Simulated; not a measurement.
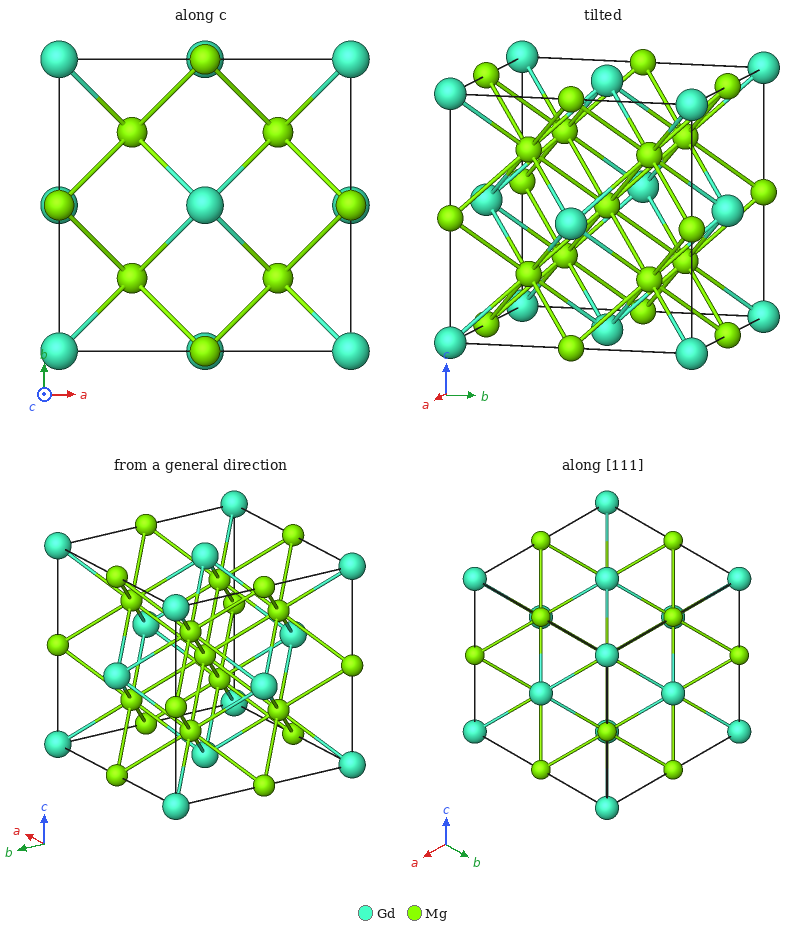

This ball-and-stick model is shown along the c axis, slightly off an axis, from a general direction and along [111]. The lines enclose the conventional unit cell; boundary atoms appear with their images.

The box has a = 7.34 Å, b = 7.34 Å, c = 7.34 Å, α = 90.00°, β = 90.00°, γ = 90.00°.

The bonds drawn are Gd–Mg up to 3.56 Å, Mg–Mg up to 3.44 Å (cut-off distances).

**Work out the formula from the picture.**

GdMg$_{3}$. The cell holds 4 Gd, 12 Mg, counting shared atoms by their share.

**State the lattice type.**

Face-centred cubic.

**Determine the space group.**

Fm-3m (No. 225), with Gd on 4a, Mg on 4b and Mg on 8c.

**Identify the structure type.**

D0₃ (BiF₃ or Fe₃Al type).

**Describe the connectivity.**

The bonds build a three-dimensional framework.

Source of the structure: a structure type known for this compound. Earlier steps of the study, as a rule a relaxation of our own, may have changed the cell and positions, so they can lie some per cent off the listed ones. It went into a calculation with the program.

The PBE+U single point behind this (4 atoms in its input) needed 3.7 s (wall time) on 2 threads of Arm Neoverse V2, with a peak memory of 0.39 GiB. Command: `dft run input.yaml --threads 2 --pin off --max-ram 2662MiB --backend cpu --events-out ev --progress --plain --runs-dir out`. The host was shared, so the time is rough. The program was a development build.
